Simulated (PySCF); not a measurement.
Single-point calculation, with input and output: MoCl3

The run: single-point calculation of MoCl3, multiplicity 4. Method and program: UHF/aug-cc-pvdz, mp2 (PySCF 2.14.0).

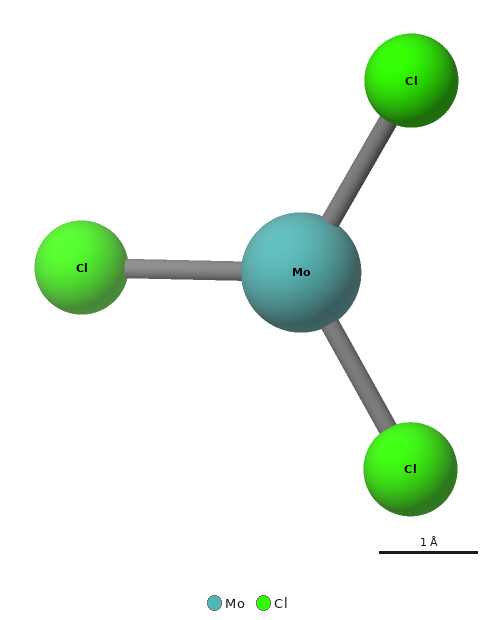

**Figure 1.** The input geometry (ball-and-stick view, seen at a tilt). Sticks mark near contacts.

**Input file**
```python
from pyscf import gto, scf, mp

mol = gto.M(
    atom='Mo 0 0 0; Cl 2.3223 0 0; Cl -1.1611 2.0112 0; Cl -1.1612 -2.0112 0',
    basis='aug-cc-pvdz',
    charge=0,
    spin=3,
    symmetry=True,
    verbose=4,
)
mf = scf.UHF(mol)
mf = mf.newton()
mf.kernel()
mp.MP2(mf).kernel()
mf.dip_moment()
print('orbital energies (hartree):', [e[max(0, n-3):n+3].round(4) for e, n in zip(mf.mo_energy, mol.nelec)])
```

Hardware: 1 CPU thread, shared host.

Launched with:
```bash
OMP_NUM_THREADS=1 python input.py
```

**The program's output**
```
pyscf.lib.exceptions.BasisNotFoundError: Basis set not found for Mo

During handling of the above exception, another exception occurred:

KeyError: 'Element mo (Z=42) not found in basis aug-cc-pvdz version 1'

During handling of the above exception, another exception occurred:

pyscf.lib.exceptions.BasisNotFoundError: Basis set not found for Mo in aug-cc-pvdz
```

**Outcome**

```csv
quantity,value
outcome,refused by the program
```

**Diagnosis**

Some settings of this run were drawn to be unusual or wrong. The program refused the input: “Basis set not found for Mo in aug-cc-pvdz”

The PySCF run behind this (4 atoms in its input) lasted 1.1 s of wall time on one thread of Arm Neoverse N1. The machine was shared with other jobs.
